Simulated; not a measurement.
# AlN: Seebeck coefficient, conductivity and power factor with holes

AlN in the hexagonal space group P6₃mc; a = 3.115 Å and c = 4.988 Å, at 600 K. The bands were computed in Quantum ESPRESSO with PBEsol on 18 × 18 × 8 k-points. The Boltzmann equation is solved for rigid bands with a constant relaxation time τ.

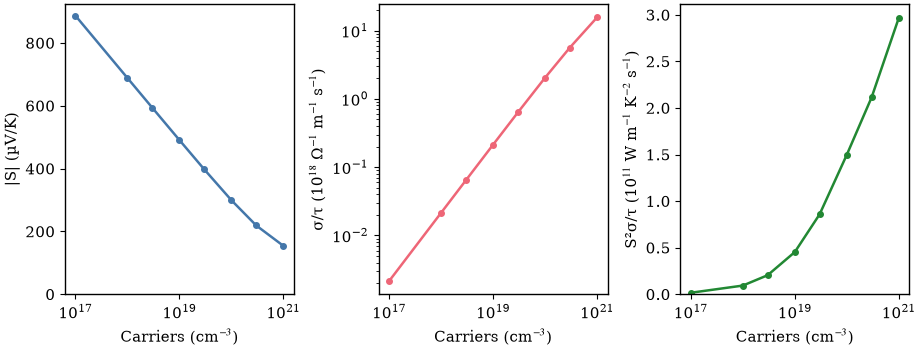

More holes conduct better but lower |S|; S²σ weighs the two. Here S²σ/τ still rises at 10²¹ cm⁻³, the heaviest doping shown, where |S| is 154 µV/K. To turn this into a power factor one needs τ, which these bands don't give: with τ = 10 fs it would be 30 µW cm⁻¹ K⁻². Dopants may not dissolve in such amounts.

Measured cost of this study's runs, whether or not they are used above (Quantum ESPRESSO's pw.x, PBEsol, AlN, 4 atoms, cutoff 45 Ry), all on 4 MPI ranks of Intel Xeon at 2.70GHz, shared host:

| run | k-mesh | dense mesh | runs | wall time |
| --- | --- | --- | --- | --- |
| SCF | 6×6×4 | – | 1 | 3.5 s |
| cell relaxation | 9×9×4 | – | 1 | 18 s |
| SCF | 9×9×4 | – | 1 | 5.5 s |
| states at fixed density | 18×18×8 | 18×18×8 | 1 | 8.8 s |
| bands at fixed density | – | – | 4 | 2.4 to 10 s each |

Each time is that of one step. Some steps read the files of earlier runs, which need not all be listed here.

[This study's Quantum ESPRESSO runs used version 7.5.]
